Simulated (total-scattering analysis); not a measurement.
# Heating fcc Cu: energy and volume

500 atoms of fcc Cu were heated step by step at zero pressure. The method: classical molecular dynamics, EAM Cu-Ni potential (Onat and Durukanoglu, J. Phys.: Condens. Matter 26, 035404 (2014)). Each point is an average over 5.2 ps; the energy holds the mean potential energy and 3/2 kT of motion.

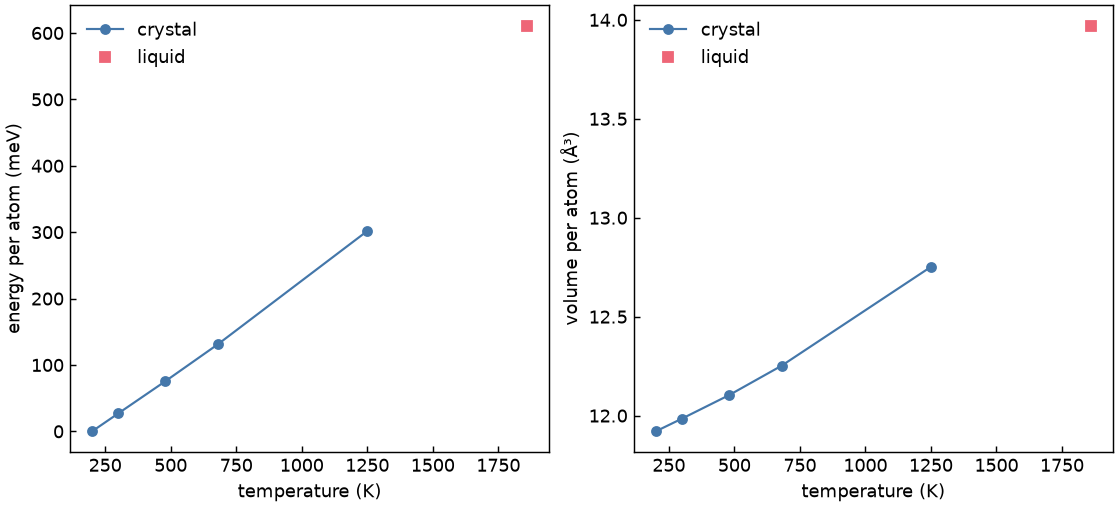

In the crystal the energy rises in a nearly straight line. Up to 480 K its slope is 3.13 k per atom (k is Boltzmann's constant). Classical mechanics gives 3 k for atoms on harmonic springs, half in motion and half in the springs: the rule of Dulong and Petit. The small difference comes from forces that aren't quite harmonic. Quantum effects, which this run leaves out, would lower it at low temperature. The volume per atom grows with it. A straight line up to 480 K means a linear expansion coefficient of 18 × 10⁻⁶ per K (a third of the relative slope of the volume). That is this potential's value, not a measured one. The crystal still holds at 1250 K, and the run at 1860 K is liquid. The melting point can't be read off from that: a small perfect crystal without a surface overheats, so it may even lie below 1250 K. Against the crystal's line, carried on to 1860 K, the liquid lies about 127 meV per atom higher and takes 5 % more room.

Unless a measurement is named, the values are calculated.

Cost of the run (LAMMPS, dynamics of 29015 steps in all, Cu, 500 atoms): 25 s of wall time on 1 thread of Arm Neoverse V2, shared host.
